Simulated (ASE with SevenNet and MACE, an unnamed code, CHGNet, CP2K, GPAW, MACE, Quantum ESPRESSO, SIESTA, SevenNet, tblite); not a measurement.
# Machine-learned potentials on the unslipped end of a generalised stacking fault on (110) of a KCl-RbCl solid solution (80 atoms): settings against a plane-wave reference

Wanted: machine-learned potentials inputs and outputs for the unslipped end of a generalised stacking fault on (110) of a KCl-RbCl solid solution (80 atoms), checked against a plane-wave reference.

Calculated with ASE with SevenNet and MACE; the method is named at each step.

**1. Set-up**

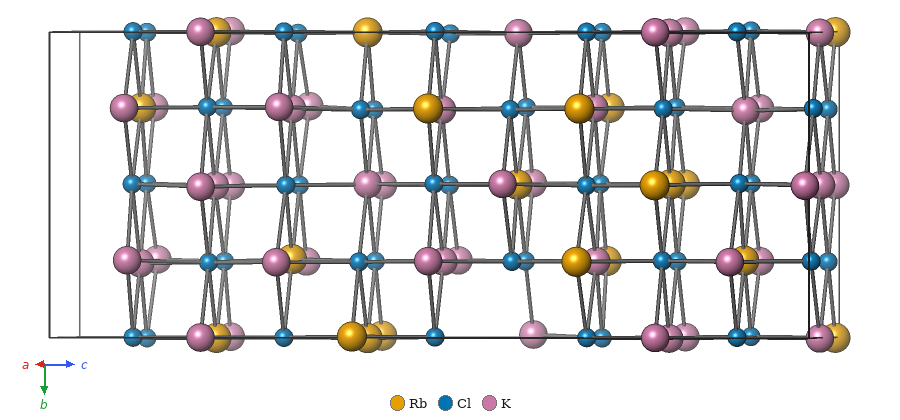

The cell as given, from the side, with the c axis across the page (rubidium orange, chlorine blue, potassium pink). Some periodic images of atoms are drawn too.

The cell holds 80 atoms: 13 Rb, 40 Cl and 27 K. Its edges and angles: a = 7.339 Å, b = 10.379 Å, c = 26.049 Å, α = 90.0°, β = 90.0°, γ = 90.0°. CsCl-type KCl lattice (a = 3.6697 Å, the value set for the mixture), cell with z along [110], 2 x 2 x 5 periods; the third cell vector is tilted by 0.000 of [001] and lengthened by 0.1 Å, so the stacking has no slip; displaced by a Gaussian of 0.01 Å; 13 of 40 K sites given to Rb at random (lattice constant by Vegard's rule between KCl and RbCl). Then every atom was moved at random, 0.03 Å r.m.s. a Cartesian component. The structure's axis is c.

The yardstick, on the same geometry:

| Item | Value |
| --- | --- |
| method | Kohn-Sham DFT, PBE, SSSP efficiency 1.3.0 pseudopotentials, plane waves (Quantum ESPRESSO 7.5); sssp-pbe-1.3.0-efficiency, cutoffs 45/360 Ry, Γ point |
| r.m.s. force component | 0.1329 eV/Å |
| longest force | 0.5355 eV/Å |
| pressure | 5.386 GPa |
| gap (highest filled to lowest empty level) | 5.506 eV |
| time | 11 min on 4 MPI ranks of Arm Neoverse V1, shared host |
| CPU time | 44 min |

**2. SevenNet 0 potential**

Method: machine-learned interatomic potential SevenNet 0, trained on PBE(+U) plane-wave data.

File run.py:

```python
import numpy as np
from ase.io import read
import mlip  # loads the published weights by name

atoms = read("structure.xyz")
atoms.calc = mlip.calc("7net-0")
energy = atoms.get_potential_energy()
forces = atoms.get_forces()
print(f"energy {energy:.6f} eV")
print("forces (eV/A)")
for i, (a, f) in enumerate(zip(atoms, forces)):
    print(f"{i:4d} {a.symbol:2s} {f[0]:10.5f} {f[1]:10.5f} {f[2]:10.5f}")
stress = -atoms.get_stress(voigt=False) * 160.21766
print("stress (GPa, compression positive)")
for row in stress:
    print(" ".join(f"{x:10.4f}" for x in row))
```

File structure.xyz:

```xyz
80
Lattice="7.33940 0.00000 0.00000 0.00000 10.37948 0.00000 0.00000 0.00000 26.04870" Properties=species:S:1:pos:R:3 pbc="T T T"
Rb 0.06539 0.01495 25.92497
Cl 1.83698 0.02439 2.56111
K 3.64687 0.02429 25.89814
Cl 5.53552 10.36869 2.61112
K 7.32112 5.20323 25.90726
Cl 1.79133 5.16109 2.55303
K 3.57267 5.19317 25.93018
Cl 5.51827 5.15891 2.57543
K 7.33089 2.57619 2.55355
Cl 1.87720 2.57037 5.18812
Rb 3.68276 2.58792 2.62701
Cl 5.50374 2.54619 5.15165
K 7.30674 10.36796 5.17327
Cl 1.82964 0.05387 7.74402
Rb 3.69091 0.01505 5.20609
Cl 5.47637 10.37242 7.77788
K 0.01945 7.74548 2.66504
Cl 1.81210 7.80402 5.21886
K 3.67374 7.85758 2.59002
Cl 5.53405 7.82685 5.19776
K 7.33147 5.24787 5.18083
Cl 1.85885 5.21226 7.79638
K 3.66838 5.23261 5.15374
Cl 5.55306 5.20230 7.85316
K 7.32237 2.53623 7.86983
Cl 1.86157 2.64832 10.35097
K 3.73854 2.61532 7.80836
Cl 5.47218 2.63525 10.40385
Rb 7.30571 10.33163 10.36738
Cl 1.86340 0.07131 12.97408
Rb 3.61282 0.02066 10.38223
Cl 5.50477 10.35623 12.96157
K 7.30652 7.81139 7.77111
Cl 1.75081 7.79727 10.38067
Rb 3.69509 7.71766 7.80237
Cl 5.52716 7.80506 10.35149
K 0.04316 5.21745 10.40072
Cl 1.79074 5.21133 12.93214
K 3.71352 5.16763 10.39604
Cl 5.46917 5.15009 12.92510
Rb 7.29580 2.58636 12.97850
Cl 1.87023 2.56954 15.58103
K 3.65341 2.64210 12.93683
Cl 5.50088 2.63172 15.53727
K 0.04851 10.28741 15.56618
Cl 1.84028 0.01899 18.17861
K 3.62713 0.04432 15.55811
Cl 5.51270 10.37657 18.16558
K 7.30094 7.77247 12.98163
Cl 1.87045 7.78679 15.54925
K 3.67748 7.79302 12.99023
Cl 5.52576 7.78523 15.60421
K 7.30072 5.14729 15.53284
Cl 1.82068 5.16649 18.10932
Rb 3.69025 5.18372 15.53388
Cl 5.55541 5.20697 18.15516
[... 20 atom lines left out ...]
K 7.31063 7.79893 23.32791
Cl 1.84006 7.80537 25.92653
Rb 3.71175 7.76053 23.31489
Cl 5.51204 7.77298 25.86454
```

Run with:

```
OMP_NUM_THREADS=1 python run.py > output.txt
```

What it wrote:

```text
energy -259.652466 eV
forces (eV/A)
   0 Rb   -0.20705   -0.04969    0.13331
   1 Cl   -0.07237   -0.20646   -0.06717
   2 K     0.12295   -0.01505    0.10459
   3 Cl    0.07043   -0.17281   -0.29395
   4 K    -0.04214   -0.00096    0.16553
   5 Cl    0.03229    0.22054   -0.00702
   6 K     0.16392    0.02894    0.16071
   7 Cl   -0.00885    0.27952   -0.08117
   8 K     0.03439    0.05051   -0.02738
   9 Cl   -0.33355    0.29601    0.17120
  10 Rb   -0.03421    0.02104   -0.32852
  11 Cl    0.32312    0.36717    0.29233
  12 K     0.14088    0.11168    0.01265
  13 Cl   -0.16667   -0.04429    0.01390
  14 Rb   -0.14641   -0.09067   -0.06485
  15 Cl    0.20488    0.14139   -0.03300
  16 K    -0.02450    0.05824   -0.28723
  17 Cl   -0.04265   -0.14529   -0.20221
  18 K     0.01459   -0.12706   -0.15196
  19 Cl    0.03536   -0.29201   -0.14706
  20 K     0.02656   -0.24035    0.07848
  21 Cl   -0.12672   -0.22447   -0.08209
  22 K    -0.00080   -0.09394    0.03099
  23 Cl    0.07987   -0.20970   -0.21739
[...]
72 K    -0.09231   -0.10971    0.02530
  73 Cl    0.02708    0.05554    0.00053
  74 K     0.03774   -0.23464    0.01048
  75 Cl   -0.02413    0.08682    0.02663
  76 K     0.10534   -0.03959    0.02734
  77 Cl    0.01594   -0.19559    0.22779
  78 Rb   -0.18504    0.00929    0.05356
  79 Cl    0.00004   -0.04507    0.45806
stress (GPa, compression positive)
    5.5531     0.0017     0.0251
    0.0017     5.5287    -0.0081
    0.0251    -0.0081     5.3883
```

Banners, paths, timers and routine set-up lines are dropped from the logs unmarked, and long logs keep their key lines alone; longer cuts are marked.

Compared with the plane-wave run:

* r.m.s. force component: 0.1435 eV/Å
* r.m.s. difference of force components: 15.45 meV/Å
* longest difference of force vectors: 66.41 meV/Å
* force difference over r.m.s. force: 11.63 %
* slope of forces against the reference's: 1.076
* correlation of force components: 0.9967
* pressure: 5.49 GPa
* pressure difference: 0.104 GPa

Length of the force difference by element (eV/Å):

```csv
element,atoms,mean,most
Cl,40,0.028,0.066
K,27,0.018,0.034
Rb,13,0.023,0.038
```

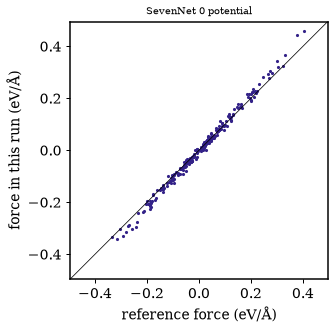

Force components against those of the reference; the line marks equality.

The surroundings of K75, picked at random, nearest first, numbered as they follow in the input and with coordinates relative to it.

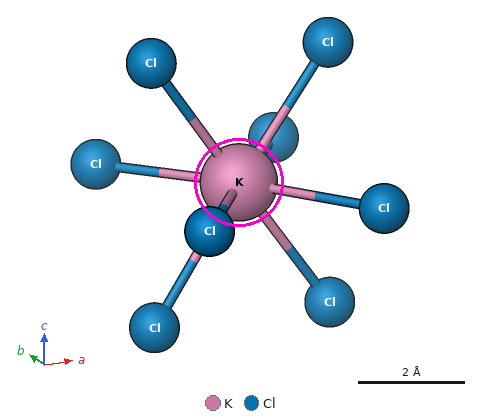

The atoms of the table, within 3.3 Å (arrows a, b, c point along x, y, z); some may hide others; the central atom is ringed.

```csv
atom,x,y,z,distance (Å),bonds,Fx,Fy,Fz (eV/Å)
K75,0.00,0.00,0.00,0.00,8,0.038,-0.235,0.010
Cl72,1.82,2.47,0.05,3.07,8,0.077,-0.021,0.097
Cl70,-1.88,2.48,-0.06,3.11,8,-0.053,0.041,0.442
Cl76,1.82,-0.08,2.58,3.16,8,-0.024,0.087,0.027
Cl60,1.86,-0.07,-2.56,3.17,8,-0.136,-0.215,0.046
Cl74,-1.84,-0.04,2.58,3.17,8,0.027,0.056,0.001
Cl58,-1.80,-0.11,-2.64,3.20,8,0.041,-0.190,0.217
Cl64,1.83,-2.68,-0.03,3.25,8,0.025,0.223,-0.034
Cl62,-1.81,-2.70,-0.07,3.25,8,-0.034,0.224,-0.001
```

Atoms are counted from 1 here, from 0 in the log.

Forces lie 12 % from the reference's.

**3. MACE MPA-0 medium potential**

Method: machine-learned interatomic potential MACE MPA-0 medium, trained on PBE(+U) plane-wave data.

run.py, as its differences from that of step 2:

```diff
@@ -5,3 +5,3 @@
 atoms = read("structure.xyz")
-atoms.calc = mlip.calc("7net-0")
+atoms.calc = mlip.calc("mace-mpa-0-medium")
 energy = atoms.get_potential_energy()
```

structure.xyz is that of step 2.

What it wrote:

```text
energy -261.360869 eV
forces (eV/A)
   0 Rb   -0.20286   -0.04571    0.11590
   1 Cl   -0.06350   -0.21783   -0.06625
   2 K     0.12382   -0.01300    0.08955
   3 Cl    0.06562   -0.18156   -0.26865
   4 K    -0.04639   -0.01279    0.14480
   5 Cl    0.02884    0.24004   -0.00789
   6 K     0.17025    0.01997    0.13075
   7 Cl   -0.00796    0.28908   -0.06289
   8 K     0.02900    0.03621   -0.00738
   9 Cl   -0.31627    0.28918    0.14876
  10 Rb   -0.03263    0.00764   -0.30194
  11 Cl    0.30461    0.35428    0.27983
  12 K     0.13132    0.12160    0.02311
  13 Cl   -0.17166   -0.05907    0.02972
  14 Rb   -0.13273   -0.05491   -0.05925
  15 Cl    0.20465    0.12657   -0.02452
  16 K    -0.02804    0.07237   -0.27681
  17 Cl   -0.04581   -0.14964   -0.21484
  18 K     0.01342   -0.11841   -0.15412
  19 Cl    0.04003   -0.28706   -0.15242
  20 K     0.03131   -0.24169    0.07577
  21 Cl   -0.11282   -0.19313   -0.07910
  22 K    -0.00365   -0.11557    0.04675
  23 Cl    0.06848   -0.18993   -0.21203
[...]
72 K    -0.09708   -0.09903    0.00894
  73 Cl    0.02665    0.05854   -0.00544
  74 K     0.03586   -0.23039    0.00126
  75 Cl   -0.02521    0.08811    0.02934
  76 K     0.09314   -0.03132    0.00733
  77 Cl    0.01777   -0.19895    0.22816
  78 Rb   -0.17696    0.01640    0.04158
  79 Cl    0.00065   -0.05790    0.45150
stress (GPa, compression positive)
    4.8455     0.0030     0.0221
    0.0030     4.8017    -0.0074
    0.0221    -0.0074     4.6713
```

Against the reference:

```yaml
r_m_s_force_component: 0.1396 eV/Å
r_m_s_difference_of_force_components: 12.46 meV/Å
longest_difference_of_force_vectors: 58.7 meV/Å
force_difference_over_r_m_s_force: 9.376 %
slope_of_forces_against_the_reference_s: 1.047
correlation_of_force_components: 0.997
pressure: 4.773 GPa
pressure_difference: -0.6132 GPa
```

Against the first run (12 %), the force difference from the reference is 9.4 %.

**4. The ladder**

Differences are against the plane-wave reference, forces as r.m.s. over components; share is that over the reference's r.m.s. force, slope the least-squares factor from reference forces to these. Total energies of different programs have different zeros and aren't compared.

```csv
run,"Δ force, r.m.s. (meV/Å)",share (%),slope,Δ pressure (GPa),cores,CPU time,memory (GiB)
reference,-,-,-,-,4,44 min,5.1
SevenNet 0 potential,15.5,11.6,1.076,0.104,1,-,-
MACE MPA-0 medium potential,12.5,9.38,1.047,-0.613,1,-,-
```

CPU time is summed over cores on a shared host, where runs went side by side, so it is rough. Memory under MPI is the largest rank's times the ranks.

**5. Outcome**

```yaml
nearest_in_forces: MACE MPA-0 medium potential, 9.4 %
```

What this shows: Machine-learned potentials differ by 9.4 % (MACE MPA-0 medium potential) to 12 % (SevenNet 0 potential); they were trained on other programs' data. The reference's pressure holds the uncorrected Pulay stress of its 45 Ry basis, so small pressure differences, and their order, may be the reference's own error. Machine-learned potentials mimic data converged in k, so the reference's own k-point error enters their differences. The host structure and its lattice constant were typed by rule, without a check against the phase diagram. The reference's pressure of 5.4 GPa says that the cell would expand at this level of theory. The electronic-structure runs sample only Γ, in a cell whose shortest periodic width is 7 Å.

[Also dropped from logs without a mark: logging warnings of Python, and SIESTA's first energy breakdown and zero terms.]

[Logs are printed without paths, hosts, clocks, repeated set-up lines and the standing remarks that a program may print on its own settings, such as how far it seeks lower states.]

[Hosts, paths, dates, database ids (printed as entryN), source tags and the programs' standing remarks are cut or masked in the printed files.]
